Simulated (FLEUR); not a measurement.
**Co2/Ru3/Co2 (0001) trilayer: which magnetic order is lowest**

A self-consistent run ends on one state, which hangs on the start. Several orders of Co2/Ru3/Co2 (0001) trilayer are started in FLEUR and their energies compared.

Calculated with FLEUR MaX-R8.1; PBE; all-electron FLAPW film, Dirac cores, scalar-relativistic bands.

### Step 1. Set-up

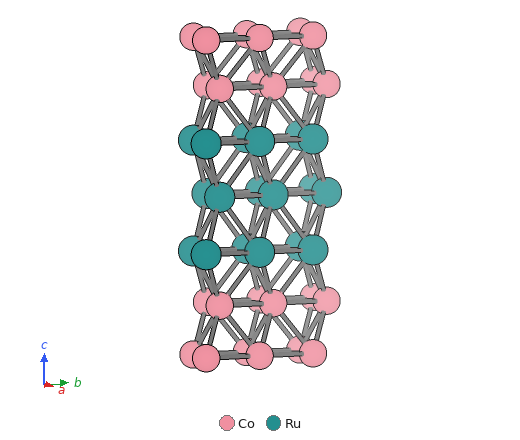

Start, viewed from the side, with the c axis up; cobalt pink, ruthenium teal. 2×3×1 cells are drawn.

The cell holds 7 atoms: 4 Co and 3 Ru. Its edges and angles: a = 2.706 Å, b = 2.706 Å, c = 26.272 Å, α = 90.0°, β = 90.0°, γ = 120.0°. Layers at typed spacings, unrelaxed. Vacuum lies along c.

As a file:

```xyz
7
Lattice="2.7058 0.0000 0.0000 -1.3529 2.3433 0.0000 0.0000 0.0000 26.2724" Properties=species:S:1:pos:R:3
Co    1.3529    0.7811    7.0000
Co    0.0000    1.5622    8.9500
Ru    1.3529    0.7811   10.9954
Ru    0.0000    1.5622   13.1362
Ru    1.3529    0.7811   15.2770
Co    0.0000    1.5622   17.3224
Co    1.3529    0.7811   19.2724
```

It is built of layers of Co (space group 194) and Ru (space group 194).

### Step 2. Order 1, typed as ferro ++++

The parallel start is the test of whether parallel moments hold.

inpgen writes inp.xml from crystal.txt; cutoffs, mixing, functional, smearing and local orbitals are then set in the file. The k list default-1 (kpts.xml, not shown) is a Γ-centred 20×20×1 mesh; where the ranks do not divide the number of points, some are split in two of half the weight.

inp.xml

```
<?xml version="1.0" encoding="UTF-8" standalone="no"?>
<fleurInput fleurInputVersion="0.39">
   <comment>
      Co4Ru3
   </comment>
   <calculationSetup>
      <cutoffs Kmax="3.66" Gmax="11.0" GmaxXC="11.0" numbands="0"/>
      <scfLoop itmax="170" minDistance="0.00001" maxIterBroyd="15" imix="Anderson" alpha="0.03" precondParam="0.0" spinf="2.0" sdNocoIR="T"/>
      <coreElectrons ctail="T" frcor="F" kcrel="0" coretail_lmax="0"/>
      <xcFunctional name="pbe" relativisticCorrections="F"/>
      <magnetism jspins="2"/>
      <soc l_soc="F" theta="0.0" phi="0.0" spav="F"/>
      <expertModes spex="0" secvar="F"/>
      <geometryOptimization l_f="F" forcealpha="1.0" forcemix="BFGS" epsdisp="0.00001" epsforce="0.00001"/>
      <ldaU l_linMix="F" mixParam="0.05" spinf="1.0"/>
   </calculationSetup>
   <cell>
      <bzIntegration valenceElectrons="110.0" mode="hist" fermiSmearingEnergy="0.00183747">
         <kPointListSelection listName="default-1"/>
         <xi:include xmlns:xi="http://www.w3.org/2001/XInclude" href="kpts.xml"> </xi:include>
      </bzIntegration>
      <xi:include xmlns:xi="http://www.w3.org/2001/XInclude" href="sym.xml"> </xi:include>
      <filmLattice scale="1.0" dVac="28.47" dTilda="30.97">
         <bravaisMatrixFilm>
            <row-1>    5.1132214524806576    -0.0000001170874307</row-1>
            <row-2>   -2.5566106248470737     4.4281797315674236</row-2>
         </bravaisMatrixFilm>
         <vacuumEnergyParameters vacuum="1" spinUp="-.25" spinDown="-.25"/>
      </filmLattice>
   </cell>
   <atomSpecies>
      <species name="Cobalt (Co2.000" element="Co" atomicNumber="27">
         <mtSphere radius="2.24" gridPoints="741" logIncrement="0.016"/>
         <atomicCutoffs lmax="8" lnonsphr="6"/>
         <electronConfig flipSpins="F">
            <coreConfig>(1s1/2) (2s1/2) (2p1/2) (2p3/2)</coreConfig>
            <valenceConfig>(3s1/2) (3p1/2) (3p3/2) (4s1/2) (3d3/2) (3d5/2)</valenceConfig>
            <stateOccupation state="(3d3/2)" spinUp="1.5" spinDown="1.3"/>
            <stateOccupation state="(3d5/2)" spinUp="3.0" spinDown="1.2"/>
         </electronConfig>
         <energyParameters s="4" p="4" d="3" f="4"/>
         <lo type="SCLO" l="0" n="3" eDeriv="0"/>
         <lo type="SCLO" l="1" n="3" eDeriv="0"/>
      </species>
      <species name="Ruthenium (Ru)" element="Ru" atomicNumber="44">
         <mtSphere radius="2.38" gridPoints="787" logIncrement="0.016"/>
         <atomicCutoffs lmax="8" lnonsphr="6"/>
         <electronConfig flipSpins="F">
            <coreConfig>(1s1/2) (2s1/2) (2p1/2) (2p3/2) (3s1/2) (3p1/2) (3p3/2) (4s1/2) (3d3/2) (3d5/2)</coreConfig>
            <valenceConfig>(4p1/2) (4p3/2) (5s1/2) (4d3/2) (4d5/2)</valenceConfig>
            <stateOccupation state="(5s1/2)" spinUp="0.500000" spinDown="0.500000"/>
            <stateOccupation state="(4d3/2)" spinUp="1.400000" spinDown="1.400000"/>
            <stateOccupation state="(4d5/2)" spinUp="2.100000" spinDown="2.100000"/>
         </electronConfig>
         <energyParameters s="5" p="5" d="4" f="4"/>
         <lo type="SCLO" l="1" n="4" eDeriv="0"/>
      </species>
   </atomSpecies>
   <atomGroups>
      <atomGroup species="Cobalt (Co2.000">
         <filmPos label="                   1">-1.000/3.000 1.000/3.000 -11.5957525947</filmPos>
         <filmPos label="                   7">-1.000/3.000 1.000/3.000 11.5957525947</filmPos>
         <force calculate="T" relaxXYZ="TTT"/>
      </atomGroup>
      <atomGroup species="Cobalt (Co2.000">
         <filmPos label="                   2">1.000/3.000 -1.000/3.000 -7.9107557638</filmPos>
         <filmPos label="                   6">1.000/3.000 -1.000/3.000 7.9107557638</filmPos>
         <force calculate="T" relaxXYZ="TTT"/>
      </atomGroup>
      <atomGroup species="Ruthenium (Ru)">
         <filmPos label="                   3">-1.000/3.000 1.000/3.000 -4.0455379973</filmPos>
         <filmPos label="                   5">-1.000/3.000 1.000/3.000 4.0455379973</filmPos>
         <force calculate="T" relaxXYZ="TTT"/>
      </atomGroup>
      <atomGroup species="Ruthenium (Ru)">
         <filmPos label="                   4">1.000/3.000 -1.000/3.000 .0000000000</filmPos>
         <force calculate="T" relaxXYZ="TTT"/>
      </atomGroup>
   </atomGroups>
   <output dos="F" band="F" slice="F">
      <bandDOS minEnergy="-.5*Htr" maxEnergy="0.5*Htr" sigma="0.015" storeEVData="T"/>
      <plotting iplot="0" polar="F">
         <plot TwoD="T" vec1="  1.0  0.0  0.0" vec2="  0.0  1.0  0.0" vec3="  0.0  0.0  1.0" zero="  0.0  0.0 -0.5" file="plot"/>
      </plotting>
      <moessbauerParams electricFieldGradient="F" isomerShift="F" coreHyperfine="F" valenceHyperfine="F"/>
   </output>
</fleurInput>
```

crystal.txt

```
Co4Ru3
&input film=T cartesian=F /
2.70580026699  -0.00000006196  0.00000000000
-1.35290007984  2.34329179976  0.00000000000
0.00000000000  0.00000000000  1.00000000000
1.8897261246
1.0 1.0 1.0

7
27 0.66666666667  0.33333333333  -11.59575259473 : 2.000
27 0.33333333333  0.66666666667  -7.91075576376 : 2.000
44 0.66666666667  0.33333333333  -4.04553799727
44 0.33333333333  0.66666666667  0.00000000000
44 0.66666666667  0.33333333333  4.04553799727
27 0.33333333333  0.66666666667  7.91075576376 : 2.000
27 0.66666666667  0.33333333333  11.59575259473 : 2.000

&kpt div1=20 div2=20 div3=1 gamma=T /
```

Launch:

```
OMP_NUM_THREADS=1 inpgen -f crystal.txt > inpgen.log  # inp.xml is then edited as shown
OMP_NUM_THREADS=1 mpirun -n 4 fleur_MPI > fleur.log
```

Log:

```text
Welcome to FLEUR        (www.flapw.de)
      MaX-Release 8.1          (www.max-centre.eu)

 ========== k-point set info ==========
 Selected k-point list: default-1
 k-point list type: mesh
 20 x 20 x 1
 Number of k points: 44

 ------------Calculation Setup---------------------------
 Number of MPI-tasks      :            4
 Number of PE/node        :            4
 Number of OMP-threads    :            1
 k-points in parallel     :            4
 pe's per k-point         :            1
 No of k-point loops      :           11
 Eigenvalue solver        :       lapack
 Number of basis functions:          645
 Approximate size of matrices (H+S) per k-point:         0.012 GB
 --------------------------------------------------------
 Iteration:     1   Distance:      36.28863061 me/bohr^3
 Iteration:     2   Distance:      22.40844213 me/bohr^3
 Iteration:     3   Distance:      36.35056145 me/bohr^3
 Iteration:     4   Distance:      25.89602896 me/bohr^3
 Iteration:     5   Distance:      21.50741810 me/bohr^3
 Iteration:     6   Distance:      10.98358004 me/bohr^3
 Iteration:     7   Distance:      10.93217227 me/bohr^3
 Iteration:     8   Distance:       5.72980625 me/bohr^3
 Iteration:     9   Distance:       5.32028559 me/bohr^3
 Iteration:    10   Distance:       3.77673828 me/bohr^3
[... 32 iterations left out ...]
 Iteration:    43   Distance:       0.00014187 me/bohr^3
 Iteration:    44   Distance:       0.00005858 me/bohr^3
 Iteration:    45   Distance:       0.00016984 me/bohr^3
 Iteration:    46   Distance:       0.00013695 me/bohr^3
 Iteration:    47   Distance:       0.00012999 me/bohr^3
 Iteration:    48   Distance:       0.00003809 me/bohr^3
 Iteration:    49   Distance:       0.00002374 me/bohr^3
 Iteration:    50   Distance:       0.00001683 me/bohr^3
 Iteration:    51   Distance:       0.00001378 me/bohr^3
 Iteration:    52   Distance:       0.00000658 me/bohr^3

 ********************************************************************
 Run finished successfully
 Stop message:
   all done
 ********************************************************************

--- out.xml (last complete iteration) ---
<iteration numberForCurrentRun="   52" overallNumber="   52">
         [... left out ...]
         <bandgap value="0.0058982930" units="eV"/>
         <sumValenceSingleParticleEnergies value="-131.6267271604" units="Htr"/>
         <FermiEnergy value="-0.1664107664" units="Htr"/>
         <valenceDensity>
            <mtCharges spin="1">
               <mtCharge atomType="1" total="8.7720299" s="1.1755845" p="3.0954311" d="4.4940610" f="0.0053430"/>
               <mtCharge atomType="2" total="8.7155065" s="1.1833970" p="3.1500878" d="4.3691391" f="0.0099621"/>
               <mtCharge atomType="3" total="6.1888498" s="0.1680420" p="3.1299187" d="2.8591529" f="0.0249248"/>
               <mtCharge atomType="4" total="6.1384891" s="0.1693895" p="3.1402908" d="2.7929246" f="0.0284226"/>
            </mtCharges>
            <mtCharges spin="2">
               <mtCharge atomType="1" total="6.8670247" s="1.1785135" p="3.1216883" d="2.5599979" f="0.0053938"/>
               <mtCharge atomType="2" total="7.0739721" s="1.1842599" p="3.1741281" d="2.7023231" f="0.0104327"/>
               <mtCharge atomType="3" total="6.1624752" s="0.1707439" p="3.1385332" d="2.8216626" f="0.0249677"/>
               <mtCharge atomType="4" total="6.2369276" s="0.1719080" p="3.1426531" d="2.8871347" f="0.0277965"/>
            </mtCharges>
            <spinDependentCharge spin="1" total="58.3727417" interstitial="4.7761801" mtSpheres="53.4912615" vacuum1="0.0526500"/>
            <spinDependentCharge spin="2" total="51.6272586" interstitial="5.0808422" mtSpheres="46.4438716" vacuum1="0.0512724"/>
            <totalCharge value="110.0000002365"/>
         </valenceDensity>
         [... left out ...]
         <allElectronCharges>
            <spinDependentCharge spin="1" total="123.3727416" interstitial="4.7830135" mtSpheres="118.4844281" vacuum1="0.0526500"/>
            <spinDependentCharge spin="2" total="116.6272586" interstitial="5.0876867" mtSpheres="111.4370270" vacuum1="0.0512724"/>
            <totalCharge value="240.0000001848"/>
         </allElectronCharges>
         <magneticMomentsInMTSpheres units="muBohr">
            <globalMagMoment atomType="1" vec="0.00000   0.00000   1.90501"/>
            <localMagMoment atomType="1" vec="0.00000   0.00000   1.90501"/>
            <globalMagMoment atomType="2" vec="0.00000   0.00000   1.64153"/>
            <localMagMoment atomType="2" vec="0.00000   0.00000   1.64153"/>
            <globalMagMoment atomType="3" vec="0.00000   0.00000   0.02638"/>
            <localMagMoment atomType="3" vec="0.00000   0.00000   0.02638"/>
            <globalMagMoment atomType="4" vec="0.00000   0.00000  -0.09844"/>
            <localMagMoment atomType="4" vec="0.00000   0.00000  -0.09844"/>
         </magneticMomentsInMTSpheres>
         <moessbauerParams unitsHFF="kG" unitsIS="e/bohr^3" unitsEFG="Htr/bohr^2">
         </moessbauerParams>
         <totalEnergy value="   -19169.3841639165" units="Htr">
            <sumOfEigenvalues value="   -11441.5760345133">
               <coreElectrons value="-11309.9493073529"/>
               <valenceElectrons value="-131.6267271604"/>
            </sumOfEigenvalues>
            <densityCoulombPotentialIntegral value="-30410.3790209956"/>
            <densityEffectivePotentialIntegral value="-31243.8100693136"/>
            <chargeDenXCDenIntegral value="-640.1433423853"/>
            <FockExchangeEnergyValence value="0.0000000000"/>
            <FockExchangeEnergyCore value="0.0000000000"/>
            <atomTypeDependentContributions atomType="1">
               <electronNucleiInteractionDifferentMTs value="3331.4131178591"/>
               <MadelungTerm value="-11.5485654263"/>
            </atomTypeDependentContributions>
            <atomTypeDependentContributions atomType="2">
               <electronNucleiInteractionDifferentMTs value="3333.3131296286"/>
               <MadelungTerm value="-9.5322289348"/>
            </atomTypeDependentContributions>
            <atomTypeDependentContributions atomType="3">
               <electronNucleiInteractionDifferentMTs value="10940.0342359805"/>
               <MadelungTerm value="-20.3536748226"/>
            </atomTypeDependentContributions>
            <atomTypeDependentContributions atomType="4">
               <electronNucleiInteractionDifferentMTs value="5470.2754055353"/>
               <MadelungTerm value="-9.8149876465"/>
            </atomTypeDependentContributions>
            <tkbTimesEntropy value="0.0021537220"/>
            <freeEnergy value="-19169.3863176386"/>
            <extrapolationTo0K value="-19169.3852407776"/>
         </totalEnergy>
         <densityConvergence units="me/bohr^3">
            <chargeDensity spin="1" distance="0.0000029889"/>
            <chargeDensity spin="2" distance="0.0000044323"/>
            <overallChargeDensity distance="0.0000065823"/>
            <spinDensity distance="0.0000037188"/>
         </densityConvergence>
      </iteration>
```

Wall time 8.3 min (4 MPI ranks of Arm Neoverse V1, shared host); peak memory 0.43 GiB; 33 min of CPU time.

Spin moment in the muffin-tin sphere by atom:

```csv
atom,spin moment in the muffin-tin sphere (μB)
Co1,1.91
Co2,1.64
Ru3,0.03
Ru4,-0.10
Ru5,0.03
Co6,1.64
Co7,1.91
```

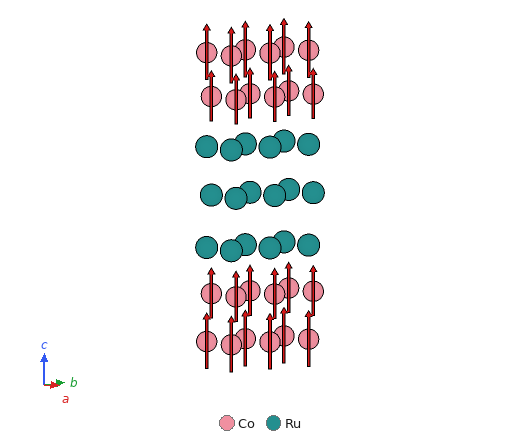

Spin moment in the muffin-tin sphere as arrows, the longest 1.91 μB. Up and down stand for the sign. Arrows give size and sign along the axis of quantisation, drawn up and down the page. 2×3×1 cells are drawn.

Read from the output:

```
free energy                                                       : -521625.5752 eV
program's band gap on this mesh (in a metal only a level spacing) : 0.005898 eV
magnetization                                                     : 6.745 μB
final state                                                       : ferromagnetic, with opposed induced moments
```

After 52 cycles the largest moment stands at 1.91 μB.

(Part 1 of 2 ends here.)

[Logs and program files are shortened in this print: banners, set-up blocks, solver, clock and traceback lines can be left out without a mark of their own.]

[Logs are printed without paths, hosts, clocks, repeated set-up lines and the standing remarks that a program may print on its own settings, such as how far it seeks lower states.]

[Hosts, paths, dates, database ids (printed as entryN), source tags and the programs' standing remarks are cut or masked in the printed files.]

[Where a cell is said to come from a database of computed structures, the database is the Materials Project.]
